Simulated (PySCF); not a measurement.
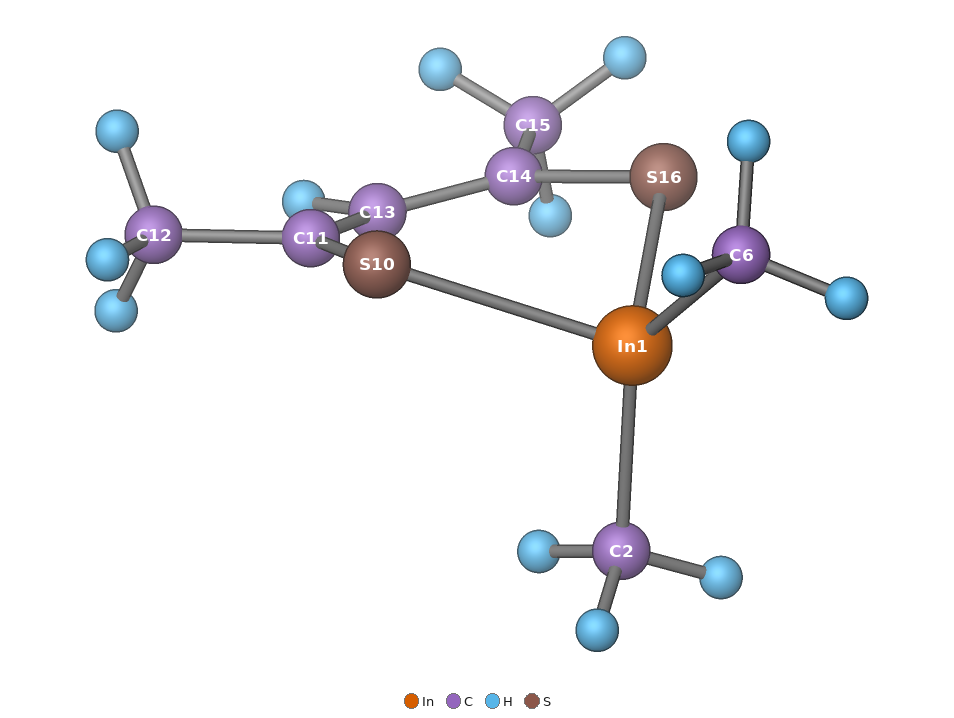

Depth is shown by fading: the farther an atom, the more it takes the colour of the background. Computed geometry: PBE0-D3(BJ)/def2-SVP optimisation. No frequency run is at hand to confirm it as a minimum.

**How is the 6-membered ring In1–S10–C11–C13–C14–S16 puckered?**

It is an envelope (sofa) (Cremer–Pople θ = 57°, folded into 0 to 90°). The Cremer–Pople amplitude Q is 0.70 Å.

**Give the torsion angles round the ring, beginning with the bond from its second to its third atom.**

−22°, −13°, 13°, 22°, −37°, 38°.

The PBE0-D3(BJ)/def2-SVP geometry optimisation behind this (23 atoms in its input) needed 15 min of wall time on one thread of Arm Neoverse V1, with a peak memory of 1.3 GiB. The host was shared with other jobs, which can slow a run.
